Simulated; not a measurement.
Single-point calculation of NH3

System: NH3.
Method: B3LYP/def2-TZVPP, RKS.

The geometry was optimised with B3LYP/def2-SVP.

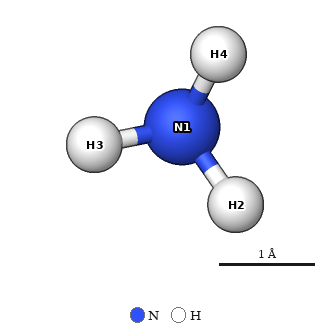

Fig. 1: The structure (ball-and-stick view, seen at a tilt; atoms are numbered from 1 in the order of the input). Bond lengths as drawn: H–N 1.02 Å.

### Input file
```yaml
crystal:
  periodic: [false, false, false]
  atoms:
    - {symbol: N, position_ang: [0.198187, -0.244498, 0.700059]}
    - {symbol: H, position_ang: [0.145236, 0.493872, 1.405595]}
    - {symbol: H, position_ang: [1.149929, -0.612165, 0.769222]}
    - {symbol: H, position_ang: [-0.403452, -0.993109, 1.051324]}
basis:
  gaussian:
    orbitals: def2-TZVPP
total_charge: 0
magnetization:
  spin_polarized: false
  initial_magnetization: 0
hamiltonian:
  xc: {name: B3LYP}
```

Command:
```bash
dft run run.yaml --threads 1 --pin off --max-ram 3480MiB --events-out events.jsonl --progress --plain --runs-dir runs
```

### What the program printed
```
Functional definition: B3LYP
  name "B3LYP"
  parameter a0 = 0.2
  parameter ax = 0.72
  parameter ac = 0.81
  exchange = (1 - a0 - ax)*slater_x + ax*b88_x + a0*exact_x
  correlation = (1 - ac)*vwn_rpa_c + ac*lyp_c
332 factors; their error is unknown
mean field evaluation 1: about -1533.5264 eV, gradient 5.9e1 eV
mean field evaluation 2: about -1525.2934 eV, gradient 8.1e1 eV
mean field evaluation 4: about -1539.8460 eV, gradient 2.7e-1 eV
mean field evaluation 8: about -1539.8465 eV, gradient 5.4e-4 eV
mean field -1539.84651845 eV, -56.5883158074 hartree, gradient 3.4e-5 eV, S^2 0.000000; 0 other end points of the search recorded, 0 dependent functions left out
reference -1539.84665635 eV, -56.5883208754 hartree; 5, 5 occupied and 68, 68 virtual orbitals, 332 factors
Total energy: -1539.84665635 eV, -56.5883208754 hartree
```

### Summary

```csv
quantity,value
outcome,converged
total energy,−56.588321 hartree
basis functions,73
SCF solution under orbital rotations,stable
hardware,"1 thread of Arm Neoverse V2, 24 GiB of memory available, shared host"
peak memory,0.086 GiB
```

The run behind this (4 atoms in its input) took 0.4 s of wall time on one thread of Arm Neoverse V2. The machine was shared, and the program was a development build.
